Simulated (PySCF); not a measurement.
**Frequency calculation of ZrH3**

System: ZrH3, multiplicity 2.
Method: UKS-based PBE0, Zr def2-TZVP with ECP28, H def2-TZVP; non-relativistic Hamiltonian with a scalar-relativistic core potential; density fitting (PySCF 2.14.0).

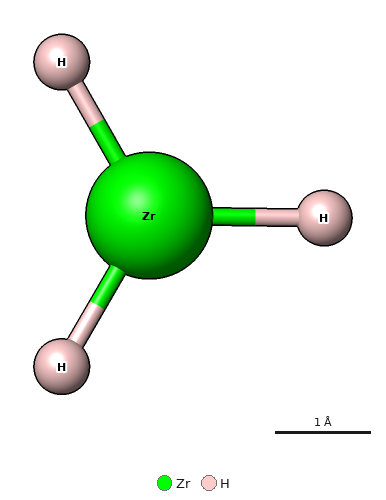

Figure 1. The structure as given in the input (ball-and-stick view, seen at a tilt). Sticks mark near contacts.

**Input file**
```python
from pyscf import gto, scf, dft
mol = gto.M(atom='''
Zr     0.000000     0.000000     0.000000
H     -0.000000     0.000000     1.860178
H      1.610961     0.000000    -0.930089
H     -1.610961     0.000000    -0.930089''',
    basis={'Zr': 'def2-TZVP', 'H': 'def2-TZVP'},
    ecp={'Zr': 'def2-TZVP'},
    charge=0, spin=1)
mf = dft.UKS(mol, xc='PBE0')
mf.grids.atom_grid = (75, 302)
aux = {'Zr': 'def2-universal-JKFIT', 'H': 'def2-universal-JKFIT'}
mf = mf.density_fit(auxbasis=aux)
mf.conv_tol = 1e-09
mf.diis_space = 10
mf.max_cycle = 60
mf.verbose = 4
mf.kernel()
```

The script is an equivalent of the set-up of the self-consistent field. The run itself was carried out by a driver, which started from the orbitals of the step before it where there was one and computed the further properties.

Launch command:
```bash
OMP_NUM_THREADS=2 python axn.py task.json out
```

**What the program printed**
```
init E= -48.7148677067575
  alpha nocc = 8  HOMO = -0.207073539668254  LUMO = -0.0717868814276455
  beta  nocc = 7  HOMO = -0.29386428171082  LUMO = -0.071788927837744
  HOMO = -0.207073539668  LUMO = -0.0717889278377  gap/eV = 3.68128
cycle= 1 E= -48.714867706754  delta_E= 3.55e-12  |g|= 6.22e-06  |ddm|= 1.49e-05
  alpha nocc = 8  HOMO = -0.207076634406703  LUMO = -0.0717903485524935
  beta  nocc = 7  HOMO = -0.293865030285237  LUMO = -0.0717925052912192
  HOMO = -0.207076634407  LUMO = -0.0717925052912  gap/eV = 3.68127
Extra cycle  E= -48.714867706746  delta_E= 8e-12  |g|= 7.11e-06  |ddm|= 1.69e-05
converged SCF energy = -48.714867706746  <S^2> = 0.75239099  2S+1 = 2.0023896
```

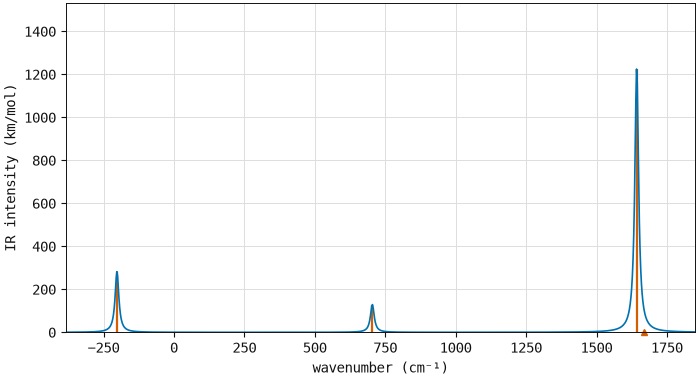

Figure 2. Harmonic infrared spectrum, unscaled: sticks (degenerate modes added up, dark ones marked on the axis) with a Lorentzian envelope of 16 cm⁻¹ full width, scaled to the tallest stick; imaginary modes are drawn at negative wavenumbers. 6 modes from 202i to 1669 cm⁻¹, 1 imaginary beyond 8i (202i cm⁻¹): a first-order saddle point, if the geometry is stationary. The strongest line is at 1643 cm⁻¹ (1225 km/mol). All modes, in cm⁻¹ (km/mol): 202i (281), 704 (65), 704 (65), 1643 (612), 1643 (612), 1669 (0.0).

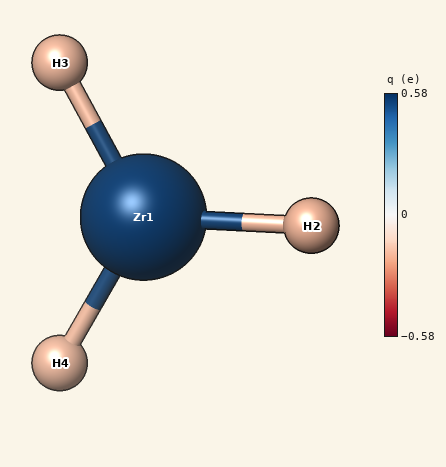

Figure 3. Mulliken charges, as the colour of each atom (ball-and-stick view, seen at a tilt; atoms are numbered from 1 in the order of the input). By element: Zr +0.55 and H −0.18 e.

**Results in brief**

```csv
quantity,value
outcome,converged
total energy,−48.714868 hartree
⟨S²⟩,0.752
zero-point energy,0.014495 hartree
dipole moment,0.00 D
"wavenumbers, lowest and highest",202i and 1669 cm⁻¹
hardware,"2 threads of Arm Neoverse V1, 24 GiB of memory available, shared host"
wall time,14 s (CPU time 23 s)
peak memory,0.81 GiB
```
